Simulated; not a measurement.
# InCl3 bilayer (AB) in a perpendicular field

Wanted: the out-of-plane response of the InCl3 bilayer (AB). A positive field points along +c.

Main program and level: unnamed code; plane-wave DFT, PBE-D3(BJ), built-in PAW.

### Step 1. Set-up

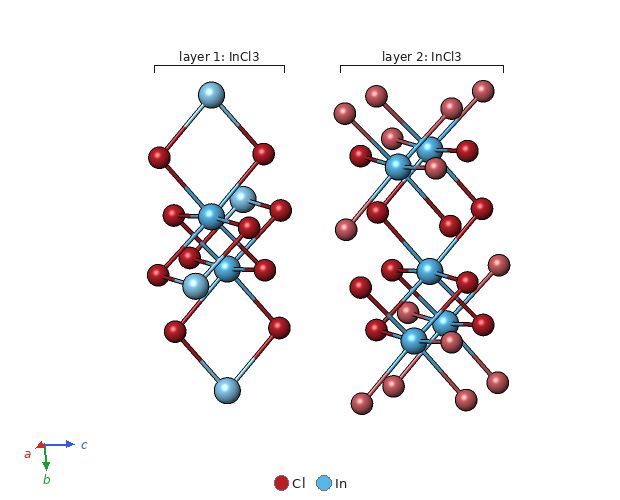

Start, viewed from the side, with the c axis across the page; chlorine red, indium blue. Some periodic images of atoms are drawn too.

The cell holds 16 atoms: 12 Cl and 4 In. Its edges and angles: a = 6.052 Å, b = 6.052 Å, c = 48.219 Å, α = 90.0°, β = 90.0°, γ = 120.0°. Regions: layer 1: InCl3, 8 atoms (6 Cl and 2 In); layer 2: InCl3, 8 atoms (6 Cl and 2 In). Vacuum lies along c.

### Step 2. Relaxation

The starting cell is a guess, so the in-plane lattice and the atoms are relaxed first, with the slab cut off from its images along the normal.

Contents of input.yaml:

```yaml
crystal:
  lattice:
    - [6.0515, 0.0, 0.0]
    - [-3.02575, 5.240752731, 0.0]
    - [0.0, 0.0, 48.2189679999]
  atoms:
    - { symbol: Cl, position: [0.64, 0.0, 0.410626789] }
    - { symbol: Cl, position: [0.0, 0.64, 0.410626789] }
    - { symbol: Cl, position: [0.36, 0.36, 0.410626789] }
    - { symbol: In, position: [0.3333333333, 0.6666666667, 0.4392408813] }
    - { symbol: In, position: [0.6666666667, 0.3333333333, 0.4392408813] }
    - { symbol: Cl, position: [0.36, 0.0, 0.4678549736] }
    - { symbol: Cl, position: [0.0, 0.36, 0.4678549736] }
    - { symbol: Cl, position: [0.64, 0.64, 0.4678549736] }
    - { symbol: Cl, position: [0.3066666667, 0.3333333333, 0.5321450264] }
    - { symbol: Cl, position: [0.6666666667, 0.9733333333, 0.5321450264] }
    - { symbol: Cl, position: [0.0266666667, 0.6933333333, 0.5321450264] }
    - { symbol: In, position: [0.0, 0.0, 0.5607591187] }
    - { symbol: In, position: [0.3333333333, 0.6666666667, 0.5607591187] }
    - { symbol: Cl, position: [0.0266666667, 0.3333333333, 0.589373211] }
    - { symbol: Cl, position: [0.6666666667, 0.6933333333, 0.589373211] }
    - { symbol: Cl, position: [0.3066666667, 0.9733333333, 0.589373211] }
  periodic: [true, true, false]
kpoints:
  mp_grid: { grid: [6, 6, 1] }
hamiltonian:
  xc: pbe
  dispersion: d3bj
scf:
  occupations: { method: fermi_dirac, width: 0.05 }
  convergence: { dr2_threshold: 1.0e-09 }
relax:
  f_tol: 0.004
  max_steps: 90
  cell: {}
output:
  write_potential: true
  write_density: true
  volumetric_format: npy
```

On the command line:

```bash
dft run input.yaml --threads 4 --pin off --max-ram 12288MiB --backend cpu --events-out ev --progress --plain --runs-dir out
```

Numbers of over 12 decimals in the logs are rounded to 6 here.

What it wrote:

```text
Warning: relax.cell: scf.convergence.dr2_threshold = 1e-9 eV is looser than the 4.61539389748e-10 eV advised for a relaxation that steers and ends on the stress (1e-10 eV for each atom of the cell: 16, times the square of relax.cell.stress_2d_tol = 0.05 N/m over 18.6 Å (the atoms' height at the walk's start and 5 Å past either face), 2.685e-2 GPa, over a crystal's default 0.05). What an SCF threshold leaves in a stress goes as its square root, and in the free energy as the threshold itself, and one threshold admits the most on a small cell: [figures from the program's tests cut] Set scf.convergence.dr2_threshold to 4.61539389748e-10 eV or tighter. [rest of the remark cut]
Engine: dft, aarch64-unknown-linux-gnu
Pseudopotentials: kind: paw
Pseudopotential: Cl, paw, valence charge 7, recommended cutoff 420 eV (normal), Cl.paw
Pseudopotential: In, paw, valence charge 13, recommended cutoff 420 eV (normal), In.paw
Functional definition: PBE
  parameter kappa = 0.804
  parameter beta = 0.066725
  exchange = pbe_x(kappa = kappa, mu = beta*pi^2/3)
  correlation = pbe_c(beta = beta)
Crystal: 16 atoms, lattice volume = 1529.236 Å³
Basis set: ecut = 420 eV, 29843 PW (Γ), exchange–correlation on 90×90×648 points (8 copies of the dense FFT grid, shifted against one another)
Bands: 84, of which v1, the nominal top of the filled ones, is band 68 counted from 1 (67 counted from 0)
Symmetry: 6 space group operations
Space group: P-3 (ITA 147), of the structure as read, at distance tolerance 1.2e-4 Å
k-points: 8 of 36
Non-local potential: Cl, projectors of the file, l = 0: 2, l = 1: 2, l = 2: 2
Non-local potential: In, projectors of the file, l = 0: 2, l = 1: 2, l = 2: 2, l = 3: 2
PAW form: soft (Blöchl's): semilocal exchange-correlation on the pseudo side does not see the compensation charge
PAW one-centre angular grid: Cl, 110 points (default); XC on 64 Gauss nodes
PAW one-centre angular grid: In, 590 points (default); XC on 64 Gauss nodes
Initial density: superposition of atomic densities (neutral atoms: chi_scale 0, normalization atom), corrected by the library's trained network
Initial wavefunctions: pseudopotential atomic-orbital guess
Functional: x = pbe(κ = 0.804, μ = 0.219515), c = pbe(β = 0.066725)
SCF iter   1: F=—  HF=-35362.511407 eV  |F-HF|=—  |Δ(HF+E_count)|=         —  Δρ=4.46e-4  dr2=4.43e-3  ethr=1.77e-3  ⟨swp⟩=12.0  Hψ=4462  notcnv=0  defer=32
preconditioner: auto → Resta (q_TF=auto, 1.823 Å⁻¹)  ε∞=1.6  [insulator: Δε(μ)=5.055 eV  Ē_g=14.625 eV  σ=0.050 eV  W_gap=1.00  n_scr=152 (ndim 8)  ℏωp=11.1 eV  f_vac=0.746  D(μ)=0.00/eV (n_scr^D=0)  ε∞_Penn≈1.6  vacuum switching on, ρ_ref=1.6e-2 e/Å³]
SCF iter   2: F=—  HF=-35362.503888 eV  |F-HF|=—  |Δ(HF+E_count)|=   7.52e-3  Δρ=2.53e-4  dr2=1.21e-3  ethr=3.26e-6  ⟨swp⟩=3.9  Hψ=2059  notcnv=0  defer=94
SCF iter   3: F=—  HF=-35362.503611 eV  |F-HF|=—  |Δ(HF+E_count)|=   2.77e-4  Δρ=1.28e-4  dr2=1.88e-4  ethr=8.89e-7  ⟨swp⟩=2.6  Hψ=1082  notcnv=0  defer=94
SCF iter   4: F=—  HF=-35362.503775 eV  |F-HF|=—  |Δ(HF+E_count)|=   1.64e-4  Δρ=4.90e-5  dr2=3.35e-5  ethr=1.39e-7  ⟨swp⟩=3.2  Hψ=1302  notcnv=0  defer=94
SCF iter   5: F=—  HF=-35362.503855 eV  |F-HF|=—  |Δ(HF+E_count)|=   8.05e-5  Δρ=1.28e-5  dr2=2.48e-6  ethr=2.46e-8  ⟨swp⟩=3.0  Hψ=1403  notcnv=0  defer=94
SCF iter   6: F=—  HF=-35362.504322 eV  |F-HF|=—  |Δ(HF+E_count)|=   4.66e-4  Δρ=3.61e-6  dr2=1.50e-7  ethr=1.82e-9  ⟨swp⟩=3.2  Hψ=1416  notcnv=0  defer=94
SCF iter   7: F=—  HF=-35362.504322 eV  |F-HF|=—  |Δ(HF+E_count)|=   5.82e-7  Δρ=6.54e-7  dr2=7.33e-9  ethr=1.10e-10  ⟨swp⟩=3.1  Hψ=1353  notcnv=0  defer=94
SCF iter   8: F=-35362.504322 eV  HF=-35362.504322 eV  |F-HF|=3.17e-9  |Δ(HF+E_count)|=   1.16e-9  Δρ=1.59e-7  dr2=4.68e-10  ethr=1.00e-12  ⟨swp⟩=11.4  Hψ=5536  notcnv=0
SCF 1 converged in 8 iterations: F = -35362.504322 eV  dr2 = 4.68e-10
  greatest PAW one-centre occupation: 0.988 electrons in one spin orbital (limit 2), on the In atom at site 11 (counted from 0), in its partial waves of l = 2
relax step   1: F+E_penalty+E_count = -35362.50432209 eV  Δ(F+E_penalty+E_count) = +0.000e0 eV  max|allowed force component| = 1.959e0 eV/Å  Δτ_max = 0.0000 Å  P = +18.344 N/m  Ω = 1529.236 Å³  fix = [c, alpha, beta]  reactions: c +0.000 N/m  (8 SCF iters, accepted)
Crystal: 16 atoms, lattice volume = 1659.105 Å³
Basis set: ecut = 420 eV, 32537 PW (Γ), exchange–correlation on 90×90×648 points (8 copies of the dense FFT grid, shifted against one another)
Initial density: handed on by an earlier stage of this run
Initial wavefunctions: those handed on with the density
iter 1 solved again at ethr=5.21e-4 eV; its pass at ethr=3.10e-3 eV (dr2=7.09e-1 eV) is discarded
SCF iter   1: F=—  HF=-35365.850454 eV  |F-HF|=—  |Δ(HF+E_count)|=         —  Δρ=5.13e-3  dr2=7.05e-1  ethr=5.21e-4  ⟨swp⟩=6.8  Hψ=4484  notcnv=0  defer=8
preconditioner: auto → Resta (q_TF=auto, 1.798 Å⁻¹)  ε∞=1.6  [insulator: Δε(μ)=3.776 eV  Ē_g=13.654 eV  σ=0.050 eV  W_gap=1.00  n_scr=152 (ndim 8)  ℏωp=10.6 eV  f_vac=0.741  D(μ)=0.00/eV (n_scr^D=0)  ε∞_Penn≈1.6  vacuum switching on, ρ_ref=1.4e-2 e/Å³]
SCF iter   2: F=—  HF=-35365.676855 eV  |F-HF|=—  |Δ(HF+E_count)|=   1.74e-1  Δρ=2.04e-3  dr2=6.19e-2  ethr=5.19e-4  ⟨swp⟩=3.2  Hψ=1435  notcnv=0  defer=63
SCF iter   3: F=—  HF=-35365.669505 eV  |F-HF|=—  |Δ(HF+E_count)|=   7.35e-3  Δρ=1.03e-3  dr2=1.31e-2  ethr=4.55e-5  ⟨swp⟩=3.2  Hψ=1393  notcnv=0  defer=86
SCF iter   4: F=—  HF=-35365.671391 eV  |F-HF|=—  |Δ(HF+E_count)|=   1.89e-3  Δρ=3.13e-4  dr2=4.35e-3  ethr=9.65e-6  ⟨swp⟩=3.2  Hψ=1309  notcnv=0  defer=86
SCF iter   5: F=—  HF=-35365.670951 eV  |F-HF|=—  |Δ(HF+E_count)|=   4.41e-4  Δρ=1.22e-4  dr2=2.66e-4  ethr=3.20e-6  ⟨swp⟩=2.4  Hψ=906  notcnv=0  defer=86
SCF iter   6: F=—  HF=-35365.671036 eV  |F-HF|=—  |Δ(HF+E_count)|=   8.56e-5  Δρ=3.57e-5  dr2=1.34e-5  ethr=1.95e-7  ⟨swp⟩=3.0  Hψ=1229  notcnv=0  defer=86
SCF iter   7: F=—  HF=-35365.671096 eV  |F-HF|=—  |Δ(HF+E_count)|=   6.00e-5  Δρ=6.24e-6  dr2=4.80e-7  ethr=9.83e-9  ⟨swp⟩=2.6  Hψ=1216  notcnv=0  defer=86
SCF iter   8: F=—  HF=-35365.671541 eV  |F-HF|=—  |Δ(HF+E_count)|=   4.45e-4  Δρ=1.47e-6  dr2=2.39e-8  ethr=3.53e-10  ⟨swp⟩=3.2  Hψ=1548  notcnv=0  defer=92
SCF iter   9: F=—  HF=-35365.671541 eV  |F-HF|=—  |Δ(HF+E_count)|=   4.86e-8  Δρ=3.22e-7  dr2=1.58e-9  ethr=1.76e-11  ⟨swp⟩=3.2  Hψ=1319  notcnv=0  defer=92
SCF iter  10: F=-35365.671541 eV  HF=-35365.671541 eV  |F-HF|=2.69e-10  |Δ(HF+E_count)|=   1.99e-9  Δρ=8.45e-8  dr2=1.23e-10  ethr=1.00e-12  ⟨swp⟩=10.4  Hψ=5053  notcnv=0
SCF 2 converged in 10 iterations: F = -35365.671541 eV  dr2 = 1.23e-10
[...]
relax step   4: F+E_penalty+E_count = -35365.78126390 eV  Δ(F+E_penalty+E_count) = -3.527e-2 eV  max|allowed force component| = 1.022e-2 eV/Å  Δτ_max = 0.0994 Å  P = +0.009 N/m  Ω = 1741.079 Å³  energy of the carried Pulay correction = -1.114e-2 eV  fix = [c, alpha, beta]  reactions: c +0.000 N/m  (9 SCF iters, accepted)
[...]
relax step   5: F+E_penalty+E_count = -35365.78357037 eV  Δ(F+E_penalty+E_count) = -2.306e-3 eV  max|allowed force component| = 4.746e-3 eV/Å  Δτ_max = 0.0282 Å  P = +0.018 N/m  Ω = 1743.250 Å³  energy of the carried Pulay correction = -1.125e-2 eV  fix = [c, alpha, beta]  reactions: c +0.000 N/m  (9 SCF iters, accepted)
[...]
relax step   6: F+E_penalty+E_count = -35365.78409231 eV  Δ(F+E_penalty+E_count) = -5.219e-4 eV  max|allowed force component| = 2.234e-3 eV/Å  Δτ_max = 0.0249 Å  P = +0.005 N/m  Ω = 1744.755 Å³  energy of the carried Pulay correction = -1.132e-2 eV  fix = [c, alpha, beta]  reactions: c +0.000 N/m  (8 SCF iters, accepted)
Initial wavefunctions: pseudopotential atomic-orbital guess (no wavefunctions were taken with the density)
iter 1 solved again at ethr=7.84e-7 eV; its pass at ethr=3.10e-3 eV (dr2=1.07e-3 eV) is discarded
SCF iter   1: F=—  HF=-35365.792649 eV  |F-HF|=—  |Δ(HF+E_count)|=         —  Δρ=7.77e-5  dr2=1.67e-5  ethr=7.84e-7  ⟨swp⟩=6.6  Hψ=6136  notcnv=0  defer=4
preconditioner: auto → Resta (q_TF=auto, 1.783 Å⁻¹)  ε∞=1.6  [insulator: Δε(μ)=3.691 eV  Ē_g=13.720 eV  σ=0.050 eV  W_gap=1.00  n_scr=152 (ndim 8)  ℏωp=10.4 eV  f_vac=0.743  D(μ)=0.00/eV (n_scr^D=0)  ε∞_Penn≈1.6  vacuum switching on, ρ_ref=1.4e-2 e/Å³]
SCF iter   2: F=—  HF=-35365.793119 eV  |F-HF|=—  |Δ(HF+E_count)|=   4.70e-4  Δρ=3.63e-5  dr2=3.41e-6  ethr=1.23e-8  ⟨swp⟩=3.6  Hψ=1697  notcnv=0
SCF iter   3: F=—  HF=-35365.793390 eV  |F-HF|=—  |Δ(HF+E_count)|=   2.72e-4  Δρ=8.42e-6  dr2=3.21e-7  ethr=2.51e-9  ⟨swp⟩=3.0  Hψ=1311  notcnv=0
SCF iter   4: F=—  HF=-35365.793413 eV  |F-HF|=—  |Δ(HF+E_count)|=   2.21e-5  Δρ=1.69e-6  dr2=5.43e-8  ethr=2.36e-10  ⟨swp⟩=2.9  Hψ=1405  notcnv=0  defer=1
SCF iter   5: F=—  HF=-35365.793413 eV  |F-HF|=—  |Δ(HF+E_count)|=   7.61e-7  Δρ=3.61e-7  dr2=1.20e-9  ethr=3.99e-11  ⟨swp⟩=2.6  Hψ=1119  notcnv=0  defer=1
SCF iter   6: F=-35365.793413 eV  HF=-35365.793413 eV  |F-HF|=1.00e-8  |Δ(HF+E_count)|=  6.18e-10  Δρ=9.85e-8  dr2=2.77e-10  ethr=1.00e-12  ⟨swp⟩=25.6  Hψ=6079  notcnv=0
SCF 7 converged in 6 iterations: F = -35365.793413 eV  dr2 = 2.77e-10
relax step   7: F+E_penalty+E_count = -35365.79341336 eV  Δ(F+E_penalty+E_count) = -9.321e-3 eV  max|allowed force component| = 2.250e-3 eV/Å  Δτ_max = 0.0000 Å  P = +0.002 N/m  Ω = 1744.755 Å³  fix = [c, alpha, beta]  reactions: c +0.000 N/m  stress off target by 1.70e-3 N/m on what of the cell is left free  SCF on the basis re-selected at this cell (its energy is not comparable with the rows above)  (6 SCF iters)
basis re-selected at this cell: Δ(F+E_penalty+E_count) = -9.321e-3 eV, ΔP = -0.003 N/m vs the last step (what re-selecting the basis moved, of the pressure what is left beyond the Pulay correction that the steps carried, after the strain that the cell walked since its last selection, with what the two solves' SCF thresholds leave and, on support functions, any second-order correction that the steps lacked; it is no m [...]
SCF converged after 6 iterations
Free energy (F): -35365.793413 eV
Harris-Foulkes:  -35365.793413 eV  (|F-HF|=1.00e-8)
Internal energy: -35365.793413 eV  (E = F + TS)
E sigma→0 (E₀):  -35365.793413 eV
Fermi energy:    -6.206548 eV
--- Per-component energies (eV) ---
  E_band       = -2022.494790
  E_kinetic    = 2903.244962
  E_local      = -394409.639561  (includes V_loc(G=0)·N_el)
  E_nonlocal   = 1823.026818
  E_hartree    = 195356.617885
  E_xc         = -2136.137014
  E_vxc        = -1848.721492  (∫ρ·V_xc dr)
  E_paw        = -24549.454485  (= ΣΔE_a)
  E_vpaw       = -1203.638077  (= ΣTr[D̂ρ^β])
  E_aug_tail   = 0.001191  (compensation charges beyond the density's cutoff)
  E_ewald      = 185649.276414
  E_disp       = -2.729623  (pairwise vdW)
  E_smearing   = -0.000000  (= −TS)
  E_closure    = -0.000000  (closes the sum)
  Σ components = -35365.793413   (vs F -35365.793413, Δ=0.00e0)
--- Forces (eV/Å), atoms counted from 1 ---
  atom   1  Cl     0.00101485     0.00004301     0.00121068
  atom   2  Cl    -0.00054467     0.00085738     0.00121068
  atom   3  Cl    -0.00047018    -0.00090039     0.00121068
  atom   4  In     0.00000000     0.00000000    -0.00136996
  atom   5  In    -0.00000000    -0.00000000    -0.00224999
  atom   6  Cl    -0.00054589    -0.00028930    -0.00116603
  atom   7  Cl     0.00052348    -0.00032811    -0.00116603
  atom   8  Cl     0.00002241     0.00061740    -0.00116603
  atom   9  Cl     0.00054589     0.00028930     0.00116603
  atom  10  Cl    -0.00052348     0.00032811     0.00116603
  atom  11  Cl    -0.00002241    -0.00061740     0.00116603
  atom  12  In     0.00000000     0.00000000     0.00224999
  atom  13  In    -0.00000000    -0.00000000     0.00136996
  atom  14  Cl    -0.00101485    -0.00004301    -0.00121068
  atom  15  Cl     0.00054467    -0.00085738    -0.00121068
  atom  16  Cl     0.00047018     0.00090039    -0.00121068
  max |Σ_I F_I| component: 6.99e-18 eV/Å
--- 2D stress c σ (N/m, compression-positive) ---
        0.001701      -0.000000      -0.000000
        0.000000       0.001701       0.000000
       -0.000000       0.000000       0.000000
  P = ½ c Tr σ = 0.0017 N/m
--- Band table (eV; the first three rows and the last of 8) ---
  k-point 0: bands = [... 64 lower, -8.1915, -8.1915, -8.1777, -8.1777, -4.4555, -4.1026, -3.9226, -3.7973, ... 12 higher]
  k-point 1: bands = [... 64 lower, -8.2318, -8.2110, -8.1899, -8.1752, -4.2769, -4.0152, -3.9181, -3.8312, ... 12 higher]
  k-point 2: bands = [... 64 lower, -8.2828, -8.2579, -8.2397, -8.2092, -4.0299, -3.9773, -3.8915, -3.8595, ... 12 higher]
  k-point 7: bands = [... 64 lower, -8.2227, -8.1758, -8.1758, -8.1466, -4.0715, -3.9574, -3.9574, -3.8662, ... 12 higher]
  ° read free of the cell's end (the report's vacuum.weakly_bound_levels)
  °? not known for the slab's own: over its row's bound_up_to_ev there, or no deeper under its free states than its continued_xc_part_ev in size
--- Relaxed structure (6 steps of the walk, 6 accepted, 1 SCFs on fresh bases) ---
  F+E_penalty+E_count = -35365.79341336 eV   max|allowed force component| = 2.250e-3 eV/Å   (the final SCF, on the basis selected at the relaxed cell)
  cell:  # Å, volume = 1744.7551 Å³
    - [6.463875, -8.764253766898281e-18, 0]
    - [-3.231938, 5.597880, 0]
    - [0, 0, 48.2189679999]
  atoms:
    - { symbol: Cl, position: [0.646072, -0.000238116, 0.407607] }
    - { symbol: Cl, position: [0.000238116, 0.646310, 0.407607] }
    - { symbol: Cl, position: [0.353690, 0.353928, 0.407607] }
    - { symbol: In, position: [0.333333, 0.666667, 0.437916] }
    - { symbol: In, position: [0.666667, 0.333333, 0.437830] }
    - { symbol: Cl, position: [0.352313, 0.000419841, 0.467959] }
    - { symbol: Cl, position: [-0.000419841, 0.351893, 0.467959] }
    - { symbol: Cl, position: [0.648107, 0.647687, 0.467959] }
    - { symbol: Cl, position: [0.314354, 0.332913, 0.532041] }
    - { symbol: Cl, position: [0.667087, 0.981440, 0.532041] }
    - { symbol: Cl, position: [0.018560, 0.685646, 0.532041] }
    - { symbol: In, position: [-1.7291303096989816e-17, 2.4820408016113954e-17, 0.562170] }
    - { symbol: In, position: [0.333333, 0.666667, 0.562084] }
    - { symbol: Cl, position: [0.020595, 0.333571, 0.592393] }
    - { symbol: Cl, position: [0.666429, 0.687023, 0.592393] }
    - { symbol: Cl, position: [0.312977, 0.979405, 0.592393] }
```

Wall time 2.4 min (4 threads of Arm Neoverse V1, shared host); peak memory 3.9 GiB.

Relaxation path:

```csv
step,energy less that of the first step (eV),largest force component (eV/Å),volume (Å³)
1,0.0000,1.9590,1529.24
2,-3.1672,0.1725,1659.10
3,-3.2417,0.1007,1742.05
4,-3.2769,0.0102,1741.08
5,-3.2792,0.0047,1743.25
6,-3.2798,0.0022,1744.75
7*,-3.2891,0.0022,1744.75
```

Relaxation steps marked * repeat the geometry before them on a plane-wave basis chosen anew for their cell, so energy and pressure can jump there.

Forces are held to the 6 operations that the run works with; a distortion that breaks them can't arise in this run.

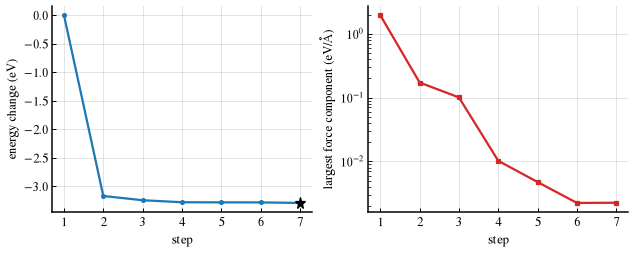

Energy and largest force along the relaxation. Stars mark steps on a basis chosen anew.

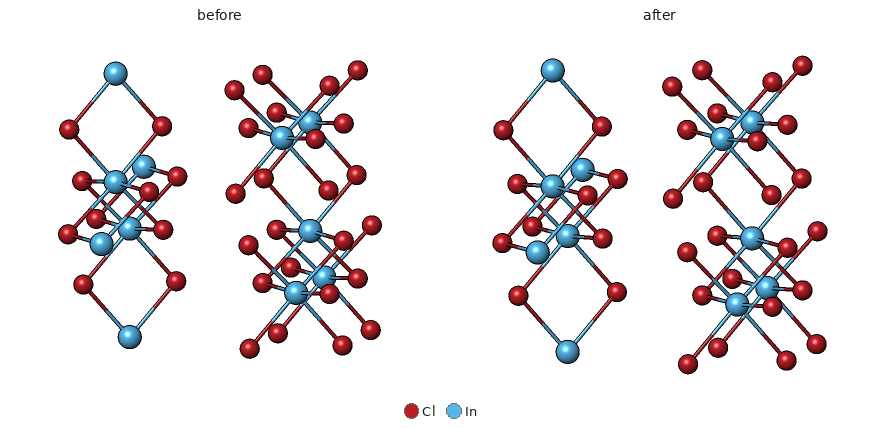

Before and after, at one scale.

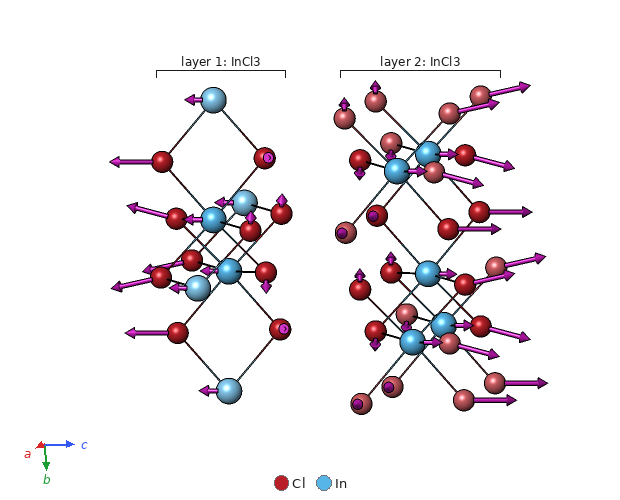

Displacements in the relaxation, exaggerated, measured against the changing cell; the longest in the cell stands for 0.15 Å. Some periodic images of atoms are drawn too.

```csv
cell as run,before,after,change
a (Å),6.052,6.464,+6.8 %
b (Å),6.052,6.464,+6.8 %
```

The atoms that moved most (Å, along periodic axes as changes of fractional coordinates times the final cell, across vacuum about the mean position):

```csv
atom,dx,dy,dz,length
Cl14,-0.040,0.001,0.146,0.151
Cl1,0.040,-0.001,-0.146,0.151
Cl3,-0.021,-0.034,-0.146,0.151
Cl16,0.021,0.034,0.146,0.151
Cl2,-0.019,0.035,-0.146,0.151
Cl15,0.019,-0.035,0.146,0.151
In5,0.000,0.000,-0.068,0.068
In12,0.000,0.000,0.068,0.068
```

This step gave:

* gap on the k-mesh: 3.691 eV

The lattice constant a goes from 6.052 to 6.464 Å.

(Continued in part 2 of 3.)

[Logs are printed without paths, hosts, clocks, repeated set-up lines and the standing remarks that a program may print on its own settings, such as how far it seeks lower states.]

[Hosts, paths, dates, database ids (printed as entryN), source tags and the programs' standing remarks are cut or masked in the printed files.]

[Maps of the electrostatic potential energy from the program leave out the sawtooth potential of an applied field or a dipole correction, so their vacuum need not be flat; planar profiles and work functions include it.]
